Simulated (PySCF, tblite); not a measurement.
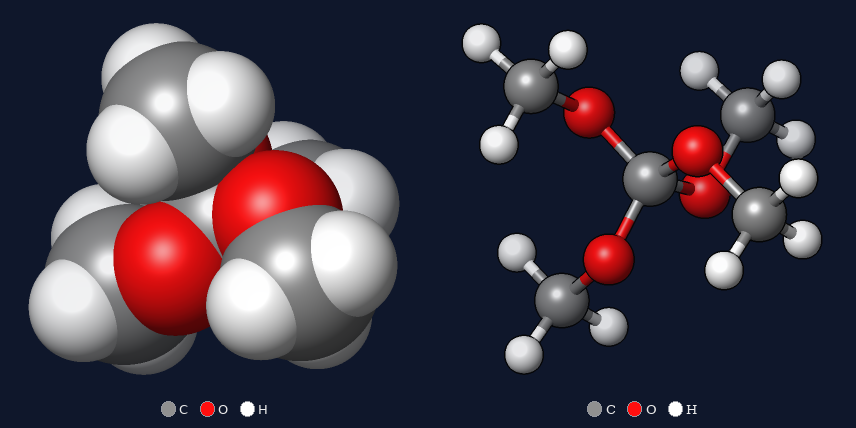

Two views of one molecule.

The geometry was computed by an optimisation with GFN2-xTB. A GFN2-xTB frequency run at this geometry shows a minimum.

> What is the molecular formula?

C₅H₁₂O₄, 21 atoms: 5 carbon, 12 hydrogen and 4 oxygen.

> Name functional groups in it.

Among them: ether.

> Give a SMILES string for it.

COC(OC)(OC)OC

> Which point group does it belong to?

S4.

> Count the bonded pairs by element.

12 C–H, 8 C–O.

More results for the same structure follow; atom numbers are the same in all pictures, views and colours differ.

**Shape**

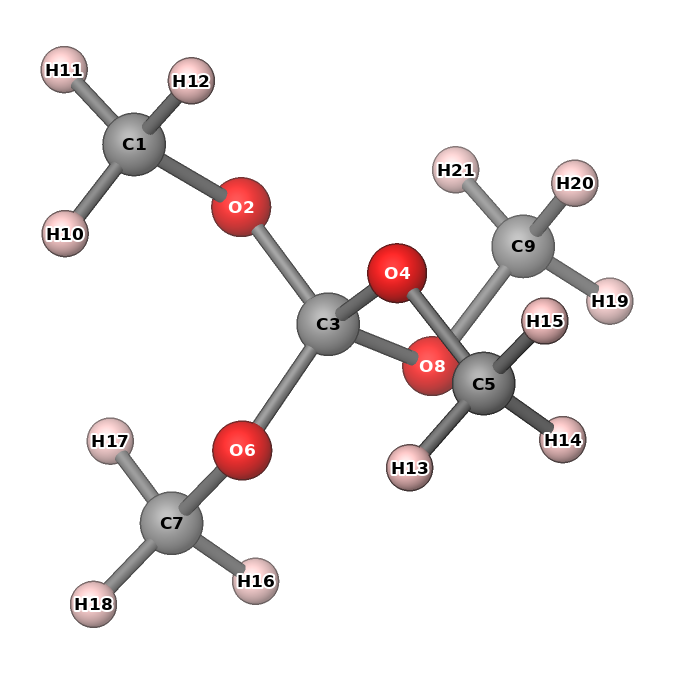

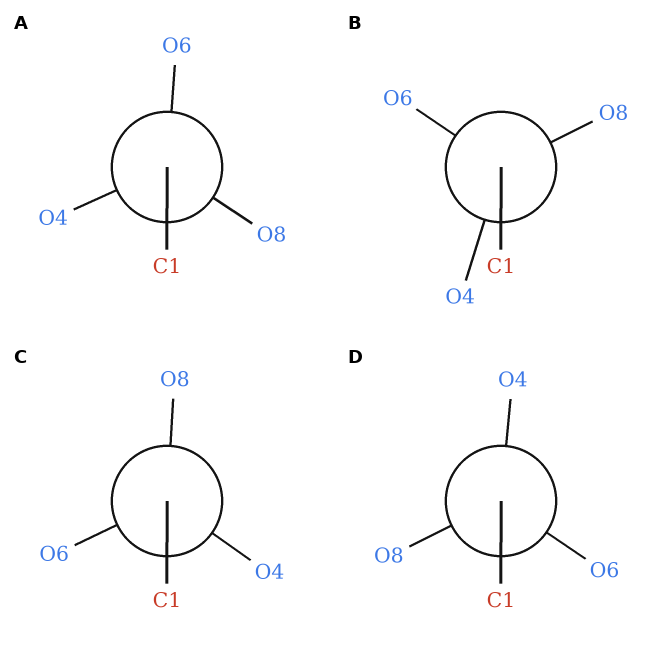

Distant atoms are faded towards the background colour. Bonds that would overlap in a projection are set slightly apart. A GFN2-xTB frequency run at this geometry shows a minimum.

> Which Newman projection shows the view along O2–C3, with O2 in front?

C. The torsion angle C1–O2–C3–O4 is −55°, synclinal (gauche).

**Electronic properties**

A GFN2-xTB frequency run at this geometry shows a minimum. Properties computed with PBE0/pcSseg-1, gas phase (PySCF 2.14.0).

What does the calculation give?

- HOMO energy (Kohn–Sham orbital): −7.92 eV
- LUMO energy (Kohn–Sham orbital): 1.75 eV
- HOMO–LUMO gap: 9.67 eV

**NMR shielding**

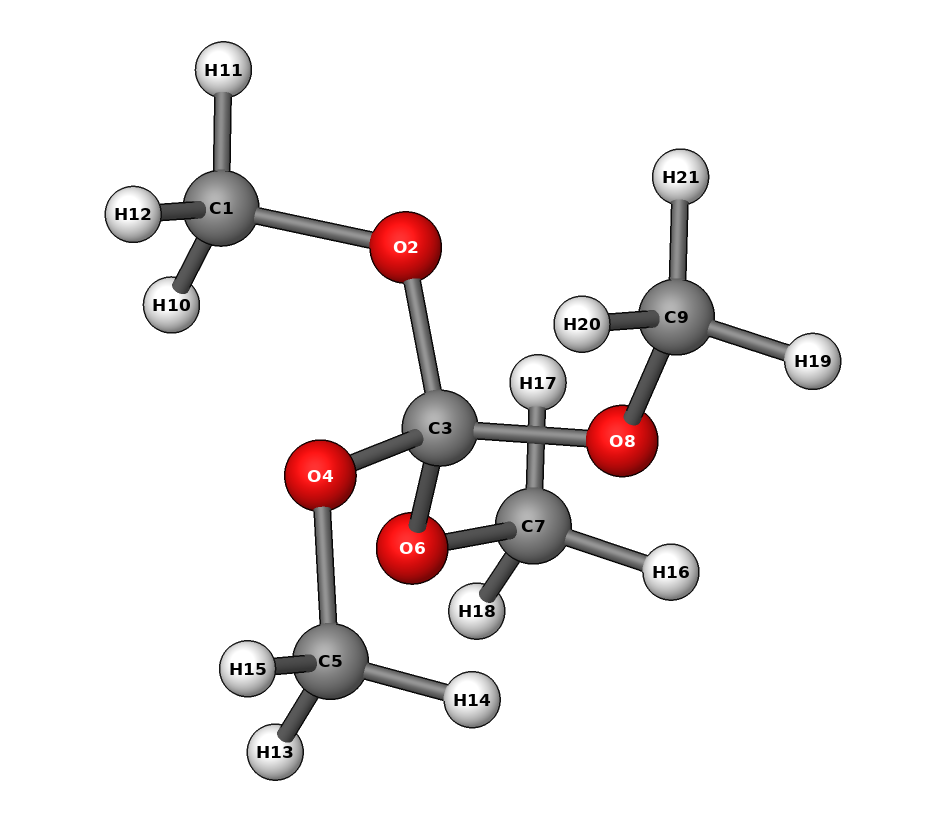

The questions are on isotropic NMR shieldings of the C atoms. A GFN2-xTB frequency run at this geometry shows a minimum. Level of theory: GIAO PBE0/pcSseg-1 NMR shielding, non-relativistic, gas phase (PySCF 2.14.0).

Give the isotropic NMR shieldings of the C atoms atom by atom.

| atom | σ (ppm) |
| --- | --- |
| C1 | 134.0 |
| C3 | 59.9 |
| C5 | 134.0 |
| C7 | 134.0 |
| C9 | 134.0 |

**Quadrupole coupling**

A GFN2-xTB frequency run at this geometry shows a minimum. Electric field gradients from the ground-state density, PBE0/pcSseg-1 (PySCF 2.14.0), non-relativistic apart from any core potentials.

Give the largest field-gradient component, the quadrupole coupling constant and the asymmetry for 17O at O2 (Q = −25.6 mb).

```json
{"atom": "O2", "V_zz (a.u.)": "1.972", "e²qQ/h (MHz)": "−11.86", "η": "0.90"}
```

Cost: one of the runs behind this, the PBE0/pcSseg-1 NMR shielding run (21 atoms in its input), took 27 s (wall time) on one thread (processor not recorded).
